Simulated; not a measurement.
**SrCd2Sb4: a short molecular-dynamics run**

What does SrCd2Sb4 do over 30 steps of 0.5 fs under a Nosé-Hoover thermostat at 600 K? The cell is a defect cell of 7 atoms, taken as it stands, without a relaxation.

Method: DFT PBE, plane waves, PAW, scalar-relativistic, no spin polarisation.

**1. The structure to begin with**

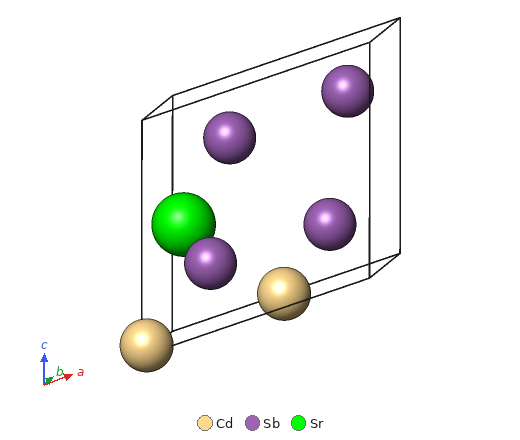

The starting structure, seen slightly off an axis (cadmium orange, antimony purple, strontium green). Each atom of the cell is drawn once.

Structure file:

```
CELL_PARAMETERS angstrom
6.26693 3.59932 0.02538
-2.07610 3.57703 0.01748
2.09520 1.23516 6.48751
ATOMIC_POSITIONS crystal
Cd 0.99825 0.00607 0.01679
Cd 0.53789 0.48043 0.00733
Sb 0.29290 0.51893 0.74565
Sb 0.75156 0.96269 0.74502
Sb 0.27625 0.02322 0.27068
Sb 0.72509 0.58303 0.22901
Sr 0.09087 0.52194 0.44463
```

**2. Dynamics**

Input file input.yaml:

```yaml
crystal:
  lattice:
    - [6.266928, 3.599325, 0.025376]
    - [-2.076103, 3.577029, 0.017475]
    - [2.095201, 1.235163, 6.487509]
  atoms:
    - { symbol: Cd, position: [0.998247, 0.006072, 0.016788] }
    - { symbol: Cd, position: [0.53789, 0.480432, 0.007331] }
    - { symbol: Sb, position: [0.292902, 0.518932, 0.745645] }
    - { symbol: Sb, position: [0.751561, 0.962689, 0.74502] }
    - { symbol: Sb, position: [0.276247, 0.023224, 0.27068] }
    - { symbol: Sb, position: [0.725091, 0.583034, 0.229015] }
    - { symbol: Sr, position: [0.090868, 0.521944, 0.444631] }
kpoints:
  mp_grid: { grid: [2, 4, 3] }
magnetization:
  spin_polarized: false
scf:
  occupations: { method: fermi_dirac, width: 0.1 }
hamiltonian:
  pseudopotentials: { kind: paw }
  xc: pbe
basis:
  ecutwfc: 420
md:
  timestep: 0.5
  n_steps: 30
  ensemble: nvt_nose_hoover
  temperature: 600.0
  initial_velocities: maxwell_boltzmann
  seed: 201657
```

Command:

```bash
$ dft run input.yaml --threads 2 --pin off --max-ram 2560MiB --backend cpu --events-out ev --progress --plain --runs-dir out
```

The log of the run (excerpt; [...] marks lines left out):

```text
Warning: md: disabling space-group detection — thermal motion breaks the input geometry's symmetry, so no spatial operation reduces the k-mesh or symmetrises the density; time reversal is kept, so that k and −k are solved as one point where they differ and the mesh holds both, and exact [...]
Warning: RAYON_NUM_THREADS=2 ignored (pool sized by the plan → 2); use --threads N
[...]
Pseudopotentials: kind: paw
Pseudopotential: Cd, paw, valence charge 20, recommended cutoff 420 eV (normal), Cd.paw
Pseudopotential: Sb, paw, valence charge 15, recommended cutoff 420 eV (normal), Sb.paw
Pseudopotential: Sr, paw, valence charge 10, recommended cutoff 420 eV (normal), Sr.paw
Functional definition: PBE
[...]
Crystal: 7 atoms, lattice volume = 193.650 Å³
Basis set: ecut = 420 eV, 3773 PW (Γ), exchange–correlation on 100×60×96 points (8 copies of the dense FFT grid, shifted against one another)
Bands: 66, of which v1, the nominal top of the filled ones, is band 55 counted from 1 (54 counted from 0)
Symmetry: 1 space group operations
k-points: 14 of 24 (time reversal used)
[...]
SCF iter   1: F=—  HF=-45986.675933 eV  |F-HF|=—  |Δ(HF+E_count)|=         —  Δρ=2.85e-3  dr2=4.85e-2  ethr=1.77e-3  ⟨swp⟩=8.5  Hψ=4128  notcnv=0  defer=12
[...]
md step     0: t =     0.00 fs  T =   600.0 K  F+E_penalty+E_count = -45986.67078174 eV  E_kin = 0.465336 eV  conserved = -45986.20544574 eV  (8 SCF iters)
[...]
md step     2: t =     1.00 fs  T =   634.3 K  F+E_penalty+E_count = -45986.69736445 eV  E_kin = 0.491915 eV  conserved = -45986.20544857 eV  (5 SCF iters)
[...]
md step     4: t =     2.00 fs  T =   679.8 K  F+E_penalty+E_count = -45986.73268412 eV  E_kin = 0.527224 eV  conserved = -45986.20545243 eV  (5 SCF iters)
[...]
md step     6: t =     3.00 fs  T =   736.2 K  F+E_penalty+E_count = -45986.77648546 eV  E_kin = 0.570998 eV  conserved = -45986.20545738 eV  (3 SCF iters)
[...]
md step     8: t =     4.00 fs  T =   803.2 K  F+E_penalty+E_count = -45986.82844736 eV  E_kin = 0.622902 eV  conserved = -45986.20546332 eV  (3 SCF iters)
[...]
md step     9: t =     4.50 fs  T =   840.4 K  F+E_penalty+E_count = -45986.85737105 eV  E_kin = 0.651780 eV  conserved = -45986.20546662 eV  (2 SCF iters)
[...]
md step    10: t =     5.00 fs  T =   880.1 K  F+E_penalty+E_count = -45986.88818651 eV  E_kin = 0.682534 eV  conserved = -45986.20547012 eV  (6 SCF iters)
[...]
SCF iter   2: F=-45986.920837 eV  HF=-45986.920837 eV  |F-HF|=5.09e-9  |Δ(HF+E_count)|=   1.78e-9  Δρ=1.56e-6  dr2=5.79e-9  ethr=6.36e-12  ⟨swp⟩=3.2  Hψ=3936  notcnv=0
```

**3. More of the same log**

The log, continued (excerpt; [...] marks lines left out):

```text
[...]
md step    11: t =     5.50 fs  T =   922.0 K  F+E_penalty+E_count = -45986.92083678 eV  E_kin = 0.715103 eV  conserved = -45986.20547383 eV  (2 SCF iters)
[...]
md step    16: t =     8.00 fs  T =  1164.1 K  F+E_penalty+E_count = -45987.10939285 eV  E_kin = 0.902791 eV  conserved = -45986.20549505 eV  (2 SCF iters)
[...]
md step    21: t =    10.50 fs  T =  1450.1 K  F+E_penalty+E_count = -45987.33355064 eV  E_kin = 1.124652 eV  conserved = -45986.20551974 eV  (2 SCF iters)
[...]
md step    26: t =    13.00 fs  T =  1765.6 K  F+E_penalty+E_count = -45987.58325718 eV  E_kin = 1.369301 eV  conserved = -45986.20554634 eV  (2 SCF iters)
[...]
md step    29: t =    14.50 fs  T =  1962.1 K  F+E_penalty+E_count = -45987.74081565 eV  E_kin = 1.521724 eV  conserved = -45986.20556269 eV  (2 SCF iters)
[...]
md step    30: t =    15.00 fs  T =  2028.0 K  F+E_penalty+E_count = -45987.79408550 eV  E_kin = 1.572823 eV  conserved = -45986.20556819 eV  (7 SCF iters)
SCF converged after 7 iterations
Free energy (F): -45987.794086 eV
[...]
E sigma→0 (E₀):  -45987.703573 eV
Entropy (-TS):   -0.181025 eV (-25.861 meV/atom)
Fermi energy:    10.612388 eV
[...]
--- Forces (eV/Å), atoms counted from 1 ---
  atom   1  Cd     0.18246165     0.73614802    -0.33320439
  atom   2  Cd    -1.39165900    -1.32011208    -1.15133626
  atom   3  Sb     0.36610531     0.12352106     0.25537804
  atom   4  Sb    -0.33726374     0.35173146    -0.35506838
  atom   5  Sb     2.86857634     1.19340097    -3.50588535
  atom   6  Sb     1.59262944     0.89486102     2.23150268
  atom   7  Sr    -3.28084813    -1.97954864     2.85860200
[...]
--- MD trajectory: 30 steps, t = 0.0 → 15.0 fs ---
  final state: T = 2028.0 K   F+E_penalty+E_count = -45987.79408550 eV   E_kin = 1.572823 eV
  conserved energy: peak-to-peak 1.225e-4 eV (1.749e-5 eV/atom) over 15.0 fs
```

It took 2.6 min on 2 threads of Intel Xeon Platinum 8259CL at 2.50GHz (Skylake/Cascade Lake), shared host; peak memory 0.67 GiB.

**4. Frames and traces**

One step in 3; energies are changes from step 0; msd is the mean square displacement from the start, the centre of mass held:

| time (fs) | T (K) | potential energy change (meV/atom) | conserved energy change (meV/atom) | msd Cd (Å²) | msd Sb (Å²) | msd Sr (Å²) |
| --- | --- | --- | --- | --- | --- | --- |
| 0.0 | 600 | 0.0 | 0.00 | 0.000 | 0.000 | 0.000 |
| 1.5 | 656 | -6.2 | 0.00 | 0.000 | 0.000 | 0.000 |
| 3.0 | 736 | -15.1 | 0.00 | 0.000 | 0.000 | 0.000 |
| 4.5 | 840 | -26.7 | 0.00 | 0.000 | 0.000 | 0.000 |
| 6.0 | 966 | -40.6 | 0.00 | 0.001 | 0.000 | 0.000 |
| 7.5 | 1112 | -56.8 | -0.01 | 0.001 | 0.001 | 0.000 |
| 9.0 | 1274 | -74.9 | -0.01 | 0.001 | 0.001 | 0.001 |
| 10.5 | 1450 | -94.7 | -0.01 | 0.002 | 0.002 | 0.001 |
| 12.0 | 1637 | -115.7 | -0.01 | 0.003 | 0.002 | 0.002 |
| 13.5 | 1831 | -137.8 | -0.02 | 0.004 | 0.003 | 0.003 |
| 15.0 | 2028 | -160.5 | -0.02 | 0.005 | 0.004 | 0.004 |

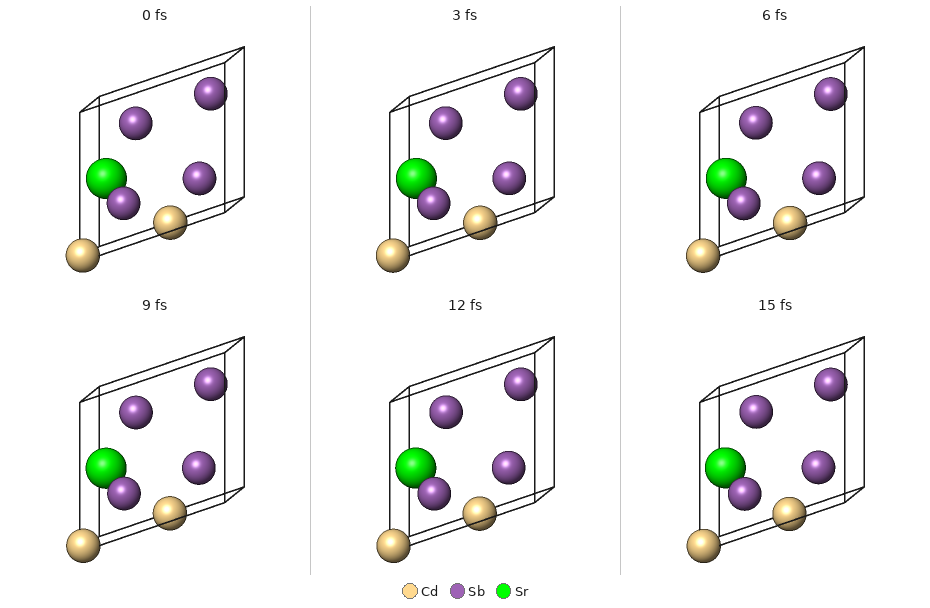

The system at six times, viewed slightly off an axis. Each atom of the cell is drawn once. Atoms are followed across the cell's faces.

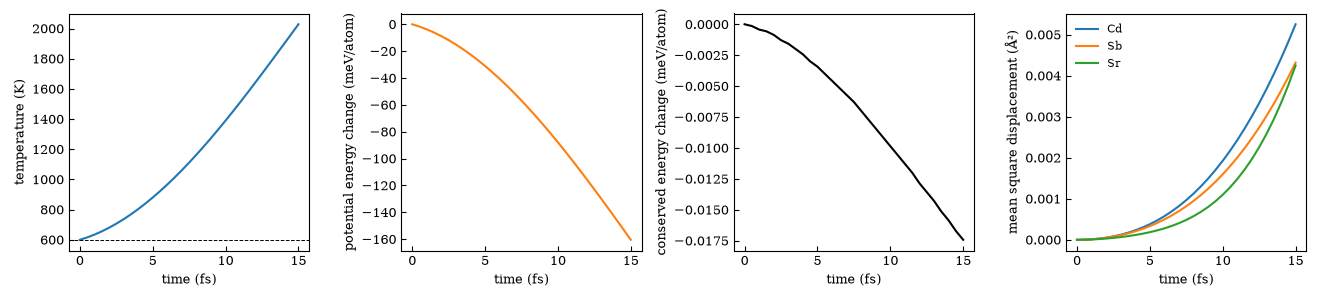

Time series of the run, each on its own scale. The dashed line is the set temperature.

**5. Snapshots as a file**

Extended XYZ, with forces in eV/Å:

```xyz
7
Lattice="6.267 3.599 0.025 -2.076 3.577 0.017 2.095 1.235 6.488" Properties=species:S:1:pos:R:3:forces:R:3 pbc="T T T" time_fs=2.0 T=680 dE=-0.0619
Cd    6.278    3.640    0.130    0.339    1.367   -0.656
Cd    2.382    3.664    0.065   -2.491   -2.290   -1.937
Sb    2.326    3.833    4.861    0.927    0.358    0.819
Sb    4.269    7.070    4.865   -0.342    0.384   -0.476
Sb    2.253    1.411    1.762    3.246    1.761   -4.314
Sb    3.811    4.973    1.520    2.251    1.103    3.198
Sr    0.422    2.741    2.898   -3.928   -2.684    3.367
7
Lattice="6.267 3.599 0.025 -2.076 3.577 0.017 2.095 1.235 6.488" Properties=species:S:1:pos:R:3:forces:R:3 pbc="T T T" time_fs=4.0 T=803 dE=-0.1577
Cd    6.277    3.646    0.125    0.316    1.268   -0.603
Cd    2.375    3.663    0.060   -2.387   -2.198   -1.866
Sb    2.332    3.836    4.868    0.867    0.335    0.760
Sb    4.267    7.071    4.860   -0.336    0.382   -0.468
Sb    2.257    1.411    1.760    3.235    1.699   -4.271
Sb    3.808    4.967    1.526    2.199    1.115    3.091
Sr    0.425    2.738    2.901   -3.895   -2.601    3.357
7
Lattice="6.267 3.599 0.025 -2.076 3.577 0.017 2.095 1.235 6.488" Properties=species:S:1:pos:R:3:forces:R:3 pbc="T T T" time_fs=5.5 T=922 dE=-0.2501
Cd    6.277    3.650    0.122    0.299    1.193   -0.564
Cd    2.369    3.662    0.056   -2.290   -2.113   -1.798
Sb    2.337    3.837    4.874    0.816    0.314    0.709
Sb    4.264    7.071    4.856   -0.332    0.380   -0.459
Sb    2.261    1.412    1.757    3.215    1.645   -4.218
Sb    3.807    4.964    1.532    2.146    1.110    2.997
Sr    0.426    2.735    2.905   -3.854   -2.530    3.333
7
Lattice="6.267 3.599 0.025 -2.076 3.577 0.017 2.095 1.235 6.488" Properties=species:S:1:pos:R:3:forces:R:3 pbc="T T T" time_fs=7.5 T=1112 dE=-0.3978
Cd    6.277    3.656    0.117    0.275    1.094   -0.513
Cd    2.361    3.660    0.050   -2.139   -1.978   -1.690
Sb    2.343    3.839    4.881    0.740    0.284    0.632
Sb    4.261    7.072    4.851   -0.329    0.377   -0.443
Sb    2.267    1.413    1.752    3.175    1.562   -4.121
Sb    3.806    4.959    1.540    2.056    1.088    2.857
Sr    0.427    2.730    2.911   -3.778   -2.427    3.278
7
Lattice="6.267 3.599 0.025 -2.076 3.577 0.017 2.095 1.235 6.488" Properties=species:S:1:pos:R:3:forces:R:3 pbc="T T T" time_fs=9.5 T=1331 dE=-0.5695
Cd    6.276    3.663    0.111    0.250    0.996   -0.463
Cd    2.351    3.658    0.044   -1.965   -1.822   -1.563
Sb    2.350    3.842    4.889    0.654    0.248    0.545
Sb    4.258    7.074    4.846   -0.328    0.372   -0.424
Sb    2.274    1.414    1.746    3.117    1.472   -3.995
Sb    3.806    4.955    1.549    1.949    1.050    2.702
Sr    0.425    2.723    2.918   -3.679   -2.315    3.198
7
Lattice="6.267 3.599 0.025 -2.076 3.577 0.017 2.095 1.235 6.488" Properties=species:S:1:pos:R:3:forces:R:3 pbc="T T T" time_fs=11.0 T=1511 dE=-0.7110
Cd    6.276    3.668    0.107    0.232    0.924   -0.426
Cd    2.344    3.655    0.039   -1.821   -1.695   -1.459
Sb    2.355    3.844    4.895    0.583    0.218    0.473
Sb    4.256    7.075    4.843   -0.328    0.367   -0.408
Sb    2.280    1.416    1.740    3.063    1.399   -3.881
Sb    3.806    4.952    1.556    1.860    1.014    2.578
Sr    0.423    2.718    2.925   -3.589   -2.227    3.123
7
Lattice="6.267 3.599 0.025 -2.076 3.577 0.017 2.095 1.235 6.488" Properties=species:S:1:pos:R:3:forces:R:3 pbc="T T T" time_fs=13.0 T=1766 dE=-0.9125
Cd    6.276    3.675    0.102    0.207    0.829   -0.379
Cd    2.333    3.652    0.031   -1.614   -1.513   -1.309
Sb    2.362    3.846    4.904    0.480    0.173    0.369
Sb    4.252    7.076    4.837   -0.332    0.360   -0.383
Sb    2.289    1.418    1.732    2.974    1.298   -3.706
Sb    3.807    4.948    1.566    1.730    0.958    2.407
Sr    0.418    2.710    2.934   -3.447   -2.105    3.001
7
Lattice="6.267 3.599 0.025 -2.076 3.577 0.017 2.095 1.235 6.488" Properties=species:S:1:pos:R:3:forces:R:3 pbc="T T T" time_fs=15.0 T=2028 dE=-1.1233
Cd    6.276    3.683    0.096    0.182    0.736   -0.333
Cd    2.322    3.648    0.023   -1.392   -1.320   -1.151
Sb    2.369    3.849    4.912    0.366    0.124    0.255
Sb    4.249    7.078    4.832   -0.337    0.352   -0.355
Sb    2.298    1.421    1.722    2.869    1.193   -3.506
Sb    3.808    4.945    1.578    1.593    0.895    2.232
Sr    0.412    2.701    2.946   -3.281   -1.980    2.859
```

**6. Outcome**

```
                              quantity                             value
                                length                30 steps of 0.5 fs
      temperature, first and last step                    600 and 2028 K
              temperature, second half  mean 1553 K, from 1112 to 2028 K
         potential energy, second half      -106 meV/atom from the start
largest change of the conserved energy                     0.02 meV/atom
 mean square displacement, second half   Cd 0.003, Sb 0.002, Sr 0.002 Å²
```

In words: Against a set 600 K the second half averages 1553 K, going from 1112 to 2028 K over that half; the potential energy of that half lies 106 meV/atom under the start, and the run is not yet in equilibrium. The conserved energy strays from its start by at most 0.02 meV/atom, under 0.1 % of the mean kinetic energy, which is good for a step of 0.5 fs. No atom gets farther than 0.08 Å from its start, with the drift of the whole removed, against a typical spacing of 2.5 Å. A run of 15 fs with 7 atoms shows the motion but fixes no equilibrium value. The k-mesh is coarse for this cell.
